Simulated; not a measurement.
## CH₄F₂Si: molecular dynamics (part 1 of 4)

System: CH₄F₂Si.
Method: RKS PBE-D4/def2-SVP.

It belongs to a series of runs on one base structure; here: dynamics from the highest image of the converged band. Figures and captions count atoms from 1; the log counts them from 0 in places.

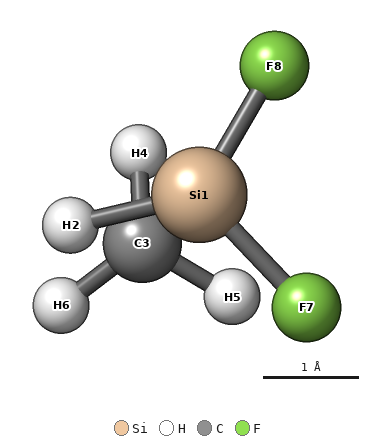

The input geometry (ball-and-stick view, seen at a tilt; atoms are numbered from 1 in the order of the input). Bond lengths as drawn: C–H 1.11 Å, F–Si 1.64 Å and H–Si 1.50 Å.

Results in brief

```json
{"quantity": "outcome", "value": "finished"}
{"quantity": "mean temperature over the second half", "value": "2435 K"}
{"quantity": "trajectory", "value": "200 steps, 100 fs"}
{"quantity": "ensemble", "value": "nve"}
{"quantity": "temperature in the input", "value": "300.0 K"}
{"quantity": "time step", "value": "0.5 fs"}
{"quantity": "potential energy (last step)", "value": "−14397.0702 eV"}
{"quantity": "mean-field energy (last step)", "value": "−14397.0059 eV"}
{"quantity": "largest force (length of the vector) (last step)", "value": "3.658 eV/Å"}
{"quantity": "hardware", "value": "1 thread of Arm Neoverse V2, 24 GiB of memory available, shared host"}
{"quantity": "wall time", "value": "5.3 min"}
{"quantity": "peak memory", "value": "0.15 GiB"}
```

Notes

So short a trajectory is not equilibrated.

The input
```yaml
crystal:
  periodic: [false, false, false]
  atoms:
    - { symbol: Si, position_ang: [-0.24955, -0.021738, 0.408372] }
    - { symbol: H, position_ang: [0.718095, 0.033088, 1.552728] }
    - { symbol: C, position_ang: [1.922534, 0.001745, 0.401453] }
    - { symbol: H, position_ang: [2.238725, -1.045088, 0.233326] }
    - { symbol: H, position_ang: [1.94131, 0.613888, -0.525936] }
    - { symbol: H, position_ang: [2.553525, 0.493445, 1.167775] }
    - { symbol: F, position_ang: [-0.422091, 1.279622, -0.577649] }
    - { symbol: F, position_ang: [-0.344546, -1.354962, -0.54187] }
basis:
  gaussian: { orbitals: def2-SVP }
hamiltonian:
  xc: pbe
  dispersion: d4
md:
  timestep: 0.5
  n_steps: 200
  ensemble: nve
  temperature: 300.0
  initial_velocities: maxwell_boltzmann
  seed: 2948
```

Run as:
```bash
dft run input.yaml --threads 1 --pin off --max-ram 2048MiB --backend cpu --events-out ev --progress --plain --runs-dir out
```

What the program printed
```
Engine: dft, aarch64-unknown-linux-gnu
Functional definition: PBE
  parameter kappa = 0.804
  parameter beta = 0.06672455060314922
  exchange = pbe_x(kappa = kappa, mu = beta*pi^2/3)
  correlation = pbe_c(beta = beta)
882 factors; their error is unknown
mean field evaluation 1: about -14383.9238 eV, gradient 6.8e1 eV
mean field evaluation 2: about -14353.2665 eV, gradient 1.2e2 eV
mean field evaluation 4: about -14393.7324 eV, gradient 2.0e1 eV
mean field evaluation 8: about -14395.2591 eV, gradient 1.4e-1 eV
mean field evaluation 16: about -14395.2006 eV, gradient 5.0e-4 eV
mean field -14395.20060018 eV, -529.0138646392 hartree, gradient 5.0e-5 eV, S^2 0.000000; 0 other end points of the search recorded, 0 dependent functions left out
the calculation of the forces begins
reference -14395.20063086 eV, -529.0138657667 hartree; 21, 21 occupied and 59, 59 virtual orbitals, 882 factors
md step     0: t =     0.00 fs  T =   300.0 K  F+E_penalty+E_count = -14395.33009556 eV  E_kin = 0.232668 eV  conserved = -14395.09742756 eV  (27 SCF iters)
these checks for a lower state are left out or cut short: starts, cluster_reference, orbital_swaps, neighbouring_geometries, increment
882 factors; their error is unknown
mean field -14395.19909268 eV, -529.0138092396 hartree, gradient 9.2e-6 eV, S^2 0.000000; 0 other end points of the search recorded, 0 dependent functions left out
the calculation of the forces begins
reference -14395.19912337 eV, -529.0138103675 hartree; 21, 21 occupied and 59, 59 virtual orbitals, 882 factors
md step     1: t =     0.50 fs  T =   298.1 K  F+E_penalty+E_count = -14395.32857231 eV  E_kin = 0.231174 eV  conserved = -14395.09739875 eV  (31 SCF iters)
[... from here on the SCF iterations and repeated set-up lines of each step are left out, up to the last step ...]
md step     2: t =     1.00 fs  T =   292.2 K  F+E_penalty+E_count = -14395.32397335 eV  E_kin = 0.226631 eV  conserved = -14395.09734216 eV  (31 SCF iters)
md step     3: t =     1.50 fs  T =   283.5 K  F+E_penalty+E_count = -14395.31715462 eV  E_kin = 0.219882 eV  conserved = -14395.09727287 eV  (31 SCF iters)
md step     4: t =     2.00 fs  T =   273.3 K  F+E_penalty+E_count = -14395.30917833 eV  E_kin = 0.211969 eV  conserved = -14395.09720909 eV  (31 SCF iters)
md step     5: t =     2.50 fs  T =   262.9 K  F+E_penalty+E_count = -14395.30103955 eV  E_kin = 0.203876 eV  conserved = -14395.09716319 eV  (31 SCF iters)
md step     6: t =     3.00 fs  T =   253.1 K  F+E_penalty+E_count = -14395.29346975 eV  E_kin = 0.196330 eV  conserved = -14395.09713967 eV  (31 SCF iters)
md step     7: t =     3.50 fs  T =   244.6 K  F+E_penalty+E_count = -14395.28686675 eV  E_kin = 0.189733 eV  conserved = -14395.09713396 eV  (31 SCF iters)
md step     8: t =     4.00 fs  T =   237.5 K  F+E_penalty+E_count = -14395.28135703 eV  E_kin = 0.184221 eV  conserved = -14395.09713650 eV  (31 SCF iters)
md step     9: t =     4.50 fs  T =   231.8 K  F+E_penalty+E_count = -14395.27693916 eV  E_kin = 0.179803 eV  conserved = -14395.09713622 eV  (31 SCF iters)
md step    10: t =     5.00 fs  T =   227.6 K  F+E_penalty+E_count = -14395.27364508 eV  E_kin = 0.176519 eV  conserved = -14395.09712583 eV  (31 SCF iters)
md step    11: t =     5.50 fs  T =   225.1 K  F+E_penalty+E_count = -14395.27165642 eV  E_kin = 0.174554 eV  conserved = -14395.09710250 eV  (31 SCF iters)
md step    12: t =     6.00 fs  T =   224.7 K  F+E_penalty+E_count = -14395.27134930 eV  E_kin = 0.174281 eV  conserved = -14395.09706828 eV  (31 SCF iters)
md step    13: t =     6.50 fs  T =   227.2 K  F+E_penalty+E_count = -14395.27326277 eV  E_kin = 0.176234 eV  conserved = -14395.09702889 eV  (31 SCF iters)
md step    14: t =     7.00 fs  T =   233.4 K  F+E_penalty+E_count = -14395.27801010 eV  E_kin = 0.181018 eV  conserved = -14395.09699160 eV  (31 SCF iters)
md step    15: t =     7.50 fs  T =   244.0 K  F+E_penalty+E_count = -14395.28616697 eV  E_kin = 0.189205 eV  conserved = -14395.09696240 eV  (31 SCF iters)
md step    16: t =     8.00 fs  T =   259.5 K  F+E_penalty+E_count = -14395.29818113 eV  E_kin = 0.201238 eV  conserved = -14395.09694334 eV  (31 SCF iters)
md step    17: t =     8.50 fs  T =   280.3 K  F+E_penalty+E_count = -14395.31434735 eV  E_kin = 0.217417 eV  conserved = -14395.09693025 eV  (29 SCF iters)
md step    18: t =     9.00 fs  T =   306.8 K  F+E_penalty+E_count = -14395.33487936 eV  E_kin = 0.237966 eV  conserved = -14395.09691298 eV  (31 SCF iters)
md step    19: t =     9.50 fs  T =   339.4 K  F+E_penalty+E_count = -14395.36007680 eV  E_kin = 0.263199 eV  conserved = -14395.09687808 eV  (30 SCF iters)
md step    20: t =    10.00 fs  T =   378.7 K  F+E_penalty+E_count = -14395.39054382 eV  E_kin = 0.293729 eV  conserved = -14395.09681438 eV  (30 SCF iters)
md step    21: t =    10.50 fs  T =   426.3 K  F+E_penalty+E_count = -14395.42737324 eV  E_kin = 0.330653 eV  conserved = -14395.09672062 eV  (30 SCF iters)
md step    22: t =    11.00 fs  T =   484.3 K  F+E_penalty+E_count = -14395.47218297 eV  E_kin = 0.375569 eV  conserved = -14395.09661356 eV  (29 SCF iters, 3 dispersion substeps)
md step    23: t =    11.50 fs  T =   554.9 K  F+E_penalty+E_count = -14395.52688173 eV  E_kin = 0.430344 eV  conserved = -14395.09653772 eV  (30 SCF iters, 3 dispersion substeps)
md step    24: t =    12.00 fs  T =   640.1 K  F+E_penalty+E_count = -14395.59304474 eV  E_kin = 0.496472 eV  conserved = -14395.09657294 eV  (28 SCF iters, 3 dispersion substeps)
md step    25: t =    12.50 fs  T =   740.0 K  F+E_penalty+E_count = -14395.67078340 eV  E_kin = 0.573939 eV  conserved = -14395.09684443 eV  (28 SCF iters, 3 dispersion substeps)
md step    26: t =    13.00 fs  T =   850.4 K  F+E_penalty+E_count = -14395.75701891 eV  E_kin = 0.659501 eV  conserved = -14395.09751827 eV  (28 SCF iters, 3 dispersion substeps)
md step    27: t =    13.50 fs  T =   960.0 K  F+E_penalty+E_count = -14395.84328697 eV  E_kin = 0.744537 eV  conserved = -14395.09874951 eV  (29 SCF iters, 3 dispersion substeps)
md step    28: t =    14.00 fs  T =  1048.8 K  F+E_penalty+E_count = -14395.91395773 eV  E_kin = 0.813446 eV  conserved = -14395.10051168 eV  (28 SCF iters, 3 dispersion substeps)
md step    29: t =    14.50 fs  T =  1089.7 K  F+E_penalty+E_count = -14395.94743603 eV  E_kin = 0.845159 eV  conserved = -14395.10227736 eV  (29 SCF iters, 3 dispersion substeps)
md step    30: t =    15.00 fs  T =  1059.9 K  F+E_penalty+E_count = -14395.92477857 eV  E_kin = 0.822011 eV  conserved = -14395.10276742 eV  (28 SCF iters, 3 dispersion substeps)
md step    31: t =    15.50 fs  T =   964.1 K  F+E_penalty+E_count = -14395.84825730 eV  E_kin = 0.747734 eV  conserved = -14395.10052351 eV  (28 SCF iters, 3 dispersion substeps)
md step    32: t =    16.00 fs  T =   856.3 K  F+E_penalty+E_count = -14395.75999275 eV  E_kin = 0.664114 eV  conserved = -14395.09587833 eV  (27 SCF iters, 3 dispersion substeps)
md step    33: t =    16.50 fs  T =   826.0 K  F+E_penalty+E_count = -14395.73296844 eV  E_kin = 0.640609 eV  conserved = -14395.09235931 eV  (27 SCF iters, 3 dispersion substeps)
md step    34: t =    17.00 fs  T =   935.9 K  F+E_penalty+E_count = -14395.81939154 eV  E_kin = 0.725867 eV  conserved = -14395.09352459 eV  (28 SCF iters, 3 dispersion substeps)
md step    35: t =    17.50 fs  T =  1165.3 K  F+E_penalty+E_count = -14396.00198145 eV  E_kin = 0.903780 eV  conserved = -14395.09820137 eV  (30 SCF iters, 3 dispersion substeps)
md step    36: t =    18.00 fs  T =  1428.2 K  F+E_penalty+E_count = -14396.20986868 eV  E_kin = 1.107659 eV  conserved = -14395.10221001 eV  (28 SCF iters, 3 dispersion substeps)
md step    37: t =    18.50 fs  T =  1642.5 K  F+E_penalty+E_count = -14396.37727909 eV  E_kin = 1.273867 eV  conserved = -14395.10341195 eV  (28 SCF iters, 3 dispersion substeps)
md step    38: t =    19.00 fs  T =  1773.0 K  F+E_penalty+E_count = -14396.47757973 eV  E_kin = 1.375079 eV  conserved = -14395.10250044 eV  (27 SCF iters, 3 dispersion substeps)
md step    39: t =    19.50 fs  T =  1826.1 K  F+E_penalty+E_count = -14396.51711579 eV  E_kin = 1.416221 eV  conserved = -14395.10089471 eV  (27 SCF iters, 3 dispersion substeps)
md step    40: t =    20.00 fs  T =  1825.9 K  F+E_penalty+E_count = -14396.51558330 eV  E_kin = 1.416128 eV  conserved = -14395.09945527 eV  (28 SCF iters, 3 dispersion substeps)
md step    41: t =    20.50 fs  T =  1797.7 K  F+E_penalty+E_count = -14396.49263302 eV  E_kin = 1.394215 eV  conserved = -14395.09841770 eV  (28 SCF iters, 3 dispersion substeps)
md step    42: t =    21.00 fs  T =  1760.7 K  F+E_penalty+E_count = -14396.46328390 eV  E_kin = 1.365562 eV  conserved = -14395.09772237 eV  (29 SCF iters, 3 dispersion substeps)
md step    43: t =    21.50 fs  T =  1728.8 K  F+E_penalty+E_count = -14396.43804181 eV  E_kin = 1.340792 eV  conserved = -14395.09724993 eV  (30 SCF iters, 3 dispersion substeps)
md step    44: t =    22.00 fs  T =  1711.5 K  F+E_penalty+E_count = -14396.42426551 eV  E_kin = 1.327350 eV  conserved = -14395.09691585 eV  (30 SCF iters, 3 dispersion substeps)
md step    45: t =    22.50 fs  T =  1715.6 K  F+E_penalty+E_count = -14396.42726767 eV  E_kin = 1.330585 eV  conserved = -14395.09668219 eV  (30 SCF iters, 3 dispersion substeps)
md step    46: t =    23.00 fs  T =  1746.2 K  F+E_penalty+E_count = -14396.45082510 eV  E_kin = 1.354280 eV  conserved = -14395.09654476 eV  (30 SCF iters, 3 dispersion substeps)
md step    47: t =    23.50 fs  T =  1806.0 K  F+E_penalty+E_count = -14396.49720073 eV  E_kin = 1.400679 eV  conserved = -14395.09652192 eV  (30 SCF iters, 3 dispersion substeps)
md step    48: t =    24.00 fs  T =  1895.6 K  F+E_penalty+E_count = -14396.56684014 eV  E_kin = 1.470185 eV  conserved = -14395.09665489 eV  (29 SCF iters, 3 dispersion substeps)
md step    49: t =    24.50 fs  T =  2012.4 K  F+E_penalty+E_count = -14396.65775734 eV  E_kin = 1.560744 eV  conserved = -14395.09701345 eV  (29 SCF iters, 3 dispersion substeps)
md step    50: t =    25.00 fs  T =  2149.2 K  F+E_penalty+E_count = -14396.76452793 eV  E_kin = 1.666828 eV  conserved = -14395.09769950 eV  (29 SCF iters, 3 dispersion substeps)
md step    51: t =    25.50 fs  T =  2292.6 K  F+E_penalty+E_count = -14396.87690272 eV  E_kin = 1.778074 eV  conserved = -14395.09882878 eV  (29 SCF iters, 3 dispersion substeps)
md step    52: t =    26.00 fs  T =  2421.4 K  F+E_penalty+E_count = -14396.97841907 eV  E_kin = 1.877964 eV  conserved = -14395.10045470 eV  (29 SCF iters, 3 dispersion substeps)
md step    53: t =    26.50 fs  T =  2506.4 K  F+E_penalty+E_count = -14397.04626203 eV  E_kin = 1.943879 eV  conserved = -14395.10238278 eV  (28 SCF iters, 3 dispersion substeps)
md step    54: t =    27.00 fs  T =  2515.9 K  F+E_penalty+E_count = -14397.05514495 eV  E_kin = 1.951263 eV  conserved = -14395.10388220 eV  (29 SCF iters, 3 dispersion substeps)
md step    55: t =    27.50 fs  T =  2431.3 K  F+E_penalty+E_count = -14396.98914502 eV  E_kin = 1.885601 eV  conserved = -14395.10354447 eV  (29 SCF iters, 3 dispersion substeps)
md step    56: t =    28.00 fs  T =  2271.8 K  F+E_penalty+E_count = -14396.86204434 eV  E_kin = 1.761916 eV  conserved = -14395.10012868 eV  (28 SCF iters, 3 dispersion substeps)
md step    57: t =    28.50 fs  T =  2111.1 K  F+E_penalty+E_count = -14396.73207278 eV  E_kin = 1.637290 eV  conserved = -14395.09478261 eV  (26 SCF iters, 3 dispersion substeps)
md step    58: t =    29.00 fs  T =  2049.0 K  F+E_penalty+E_count = -14396.68090942 eV  E_kin = 1.589096 eV  conserved = -14395.09181306 eV  (29 SCF iters, 3 dispersion substeps)
md step    59: t =    29.50 fs  T =  2137.3 K  F+E_penalty+E_count = -14396.75186967 eV  E_kin = 1.657583 eV  conserved = -14395.09428627 eV  (29 SCF iters, 3 dispersion substeps)
md step    60: t =    30.00 fs  T =  2332.1 K  F+E_penalty+E_count = -14396.90845825 eV  E_kin = 1.808681 eV  conserved = -14395.09977771 eV  (30 SCF iters, 3 dispersion substeps)
md step    61: t =    30.50 fs  T =  2532.0 K  F+E_penalty+E_count = -14397.06748382 eV  E_kin = 1.963732 eV  conserved = -14395.10375179 eV  (30 SCF iters, 3 dispersion substeps)
md step    62: t =    31.00 fs  T =  2654.7 K  F+E_penalty+E_count = -14397.16344177 eV  E_kin = 2.058906 eV  conserved = -14395.10453595 eV  (29 SCF iters, 3 dispersion substeps)
md step    63: t =    31.50 fs  T =  2673.4 K  F+E_penalty+E_count = -14397.17653307 eV  E_kin = 2.073367 eV  conserved = -14395.10316559 eV  (29 SCF iters, 3 dispersion substeps)
md step    64: t =    32.00 fs  T =  2604.6 K  F+E_penalty+E_count = -14397.12110399 eV  E_kin = 2.019986 eV  conserved = -14395.10111829 eV  (29 SCF iters, 3 dispersion substeps)
md step    65: t =    32.50 fs  T =  2482.5 K  F+E_penalty+E_count = -14397.02459661 eV  E_kin = 1.925344 eV  conserved = -14395.09925298 eV  (30 SCF iters, 3 dispersion substeps)
md step    66: t =    33.00 fs  T =  2341.6 K  F+E_penalty+E_count = -14396.91390847 eV  E_kin = 1.816051 eV  conserved = -14395.09785739 eV  (30 SCF iters, 3 dispersion substeps)
md step    67: t =    33.50 fs  T =  2208.9 K  F+E_penalty+E_count = -14396.81003889 eV  E_kin = 1.713106 eV  conserved = -14395.09693337 eV  (30 SCF iters, 3 dispersion substeps)
md step    68: t =    34.00 fs  T =  2102.9 K  F+E_penalty+E_count = -14396.72729452 eV  E_kin = 1.630913 eV  conserved = -14395.09638107 eV  (31 SCF iters, 3 dispersion substeps)
md step    69: t =    34.50 fs  T =  2035.0 K  F+E_penalty+E_count = -14396.67434947 eV  E_kin = 1.578262 eV  conserved = -14395.09608720 eV  (29 SCF iters, 3 dispersion substeps)
md step    70: t =    35.00 fs  T =  2011.3 K  F+E_penalty+E_count = -14396.65583497 eV  E_kin = 1.559863 eV  conserved = -14395.09597195 eV  (30 SCF iters, 3 dispersion substeps)
md step    71: t =    35.50 fs  T =  2034.1 K  F+E_penalty+E_count = -14396.67358844 eV  E_kin = 1.577576 eV  conserved = -14395.09601274 eV  (30 SCF iters, 3 dispersion substeps)
md step    72: t =    36.00 fs  T =  2102.7 K  F+E_penalty+E_count = -14396.72701205 eV  E_kin = 1.630764 eV  conserved = -14395.09624853 eV  (30 SCF iters, 3 dispersion substeps)
md step    73: t =    36.50 fs  T =  2212.2 K  F+E_penalty+E_count = -14396.81244018 eV  E_kin = 1.715667 eV  conserved = -14395.09677325 eV  (29 SCF iters, 3 dispersion substeps)
md step    74: t =    37.00 fs  T =  2351.8 K  F+E_penalty+E_count = -14396.92167884 eV  E_kin = 1.823966 eV  conserved = -14395.09771313 eV  (28 SCF iters, 3 dispersion substeps)
md step    75: t =    37.50 fs  T =  2502.8 K  F+E_penalty+E_count = -14397.04022784 eV  E_kin = 1.941053 eV  conserved = -14395.09917442 eV  (27 SCF iters, 3 dispersion substeps)
md step    76: t =    38.00 fs  T =  2636.8 K  F+E_penalty+E_count = -14397.14613030 eV  E_kin = 2.045002 eV  conserved = -14395.10112798 eV  (28 SCF iters, 3 dispersion substeps)
md step    77: t =    38.50 fs  T =  2718.0 K  F+E_penalty+E_count = -14397.21117304 eV  E_kin = 2.107985 eV  conserved = -14395.10318788 eV  (29 SCF iters, 3 dispersion substeps)
md step    78: t =    39.00 fs  T =  2711.9 K  F+E_penalty+E_count = -14397.20760657 eV  E_kin = 2.103262 eV  conserved = -14395.10434453 eV  (29 SCF iters, 3 dispersion substeps)
md step    79: t =    39.50 fs  T =  2605.2 K  F+E_penalty+E_count = -14397.12362884 eV  E_kin = 2.020510 eV  conserved = -14395.10311891 eV  (29 SCF iters, 3 dispersion substeps)
md step    80: t =    40.00 fs  T =  2430.4 K  F+E_penalty+E_count = -14396.98384123 eV  E_kin = 1.884920 eV  conserved = -14395.09892074 eV  (29 SCF iters, 3 dispersion substeps)
md step    81: t =    40.50 fs  T =  2269.8 K  F+E_penalty+E_count = -14396.85437421 eV  E_kin = 1.760337 eV  conserved = -14395.09403745 eV  (28 SCF iters, 3 dispersion substeps)
md step    82: t =    41.00 fs  T =  2211.2 K  F+E_penalty+E_count = -14396.80759332 eV  E_kin = 1.714943 eV  conserved = -14395.09265075 eV  (29 SCF iters, 3 dispersion substeps)
md step    83: t =    41.50 fs  T =  2279.7 K  F+E_penalty+E_count = -14396.86391866 eV  E_kin = 1.768019 eV  conserved = -14395.09589938 eV  (30 SCF iters, 3 dispersion substeps)
md step    84: t =    42.00 fs  T =  2418.5 K  F+E_penalty+E_count = -14396.97611890 eV  E_kin = 1.875727 eV  conserved = -14395.10039230 eV  (30 SCF iters, 3 dispersion substeps)
md step    85: t =    42.50 fs  T =  2543.4 K  F+E_penalty+E_count = -14397.07531958 eV  E_kin = 1.972557 eV  conserved = -14395.10276215 eV  (29 SCF iters, 3 dispersion substeps)
md step    86: t =    43.00 fs  T =  2601.4 K  F+E_penalty+E_count = -14397.12016800 eV  E_kin = 2.017576 eV  conserved = -14395.10259236 eV  (30 SCF iters, 3 dispersion substeps)
md step    87: t =    43.50 fs  T =  2586.0 K  F+E_penalty+E_count = -14397.10673456 eV  E_kin = 2.005596 eV  conserved = -14395.10113848 eV  (30 SCF iters, 3 dispersion substeps)
md step    88: t =    44.00 fs  T =  2518.1 K  F+E_penalty+E_count = -14397.05246755 eV  E_kin = 1.952916 eV  conserved = -14395.09955157 eV  (30 SCF iters, 3 dispersion substeps)
md step    89: t =    44.50 fs  T =  2425.2 K  F+E_penalty+E_count = -14396.97923025 eV  E_kin = 1.880894 eV  conserved = -14395.09833602 eV  (30 SCF iters, 3 dispersion substeps)
md step    90: t =    45.00 fs  T =  2330.4 K  F+E_penalty+E_count = -14396.90487594 eV  E_kin = 1.807336 eV  conserved = -14395.09753972 eV  (30 SCF iters, 3 dispersion substeps)
md step    91: t =    45.50 fs  T =  2249.5 K  F+E_penalty+E_count = -14396.84167700 eV  E_kin = 1.744643 eV  conserved = -14395.09703449 eV  (30 SCF iters, 3 dispersion substeps)
md step    92: t =    46.00 fs  T =  2193.3 K  F+E_penalty+E_count = -14396.79770155 eV  E_kin = 1.701008 eV  conserved = -14395.09669316 eV  (30 SCF iters, 3 dispersion substeps)
md step    93: t =    46.50 fs  T =  2168.8 K  F+E_penalty+E_count = -14396.77847486 eV  E_kin = 1.682014 eV  conserved = -14395.09646127 eV  (30 SCF iters, 3 dispersion substeps)
md step    94: t =    47.00 fs  T =  2180.8 K  F+E_penalty+E_count = -14396.78773835 eV  E_kin = 1.691373 eV  conserved = -14395.09636577 eV  (27 SCF iters, 3 dispersion substeps)
md step    95: t =    47.50 fs  T =  2231.3 K  F+E_penalty+E_count = -14396.82704010 eV  E_kin = 1.730545 eV  conserved = -14395.09649478 eV  (31 SCF iters, 3 dispersion substeps)
md step    96: t =    48.00 fs  T =  2317.6 K  F+E_penalty+E_count = -14396.89438719 eV  E_kin = 1.797416 eV  conserved = -14395.09697129 eV  (30 SCF iters, 3 dispersion substeps)
md step    97: t =    48.50 fs  T =  2429.8 K  F+E_penalty+E_count = -14396.98241497 eV  E_kin = 1.884494 eV  conserved = -14395.09792056 eV  (29 SCF iters, 3 dispersion substeps)
md step    98: t =    49.00 fs  T =  2549.5 K  F+E_penalty+E_count = -14397.07670163 eV  E_kin = 1.977290 eV  conserved = -14395.09941170 eV  (29 SCF iters, 3 dispersion substeps)
md step    99: t =    49.50 fs  T =  2648.3 K  F+E_penalty+E_count = -14397.15524605 eV  E_kin = 2.053915 eV  conserved = -14395.10133153 eV  (29 SCF iters, 3 dispersion substeps)
```
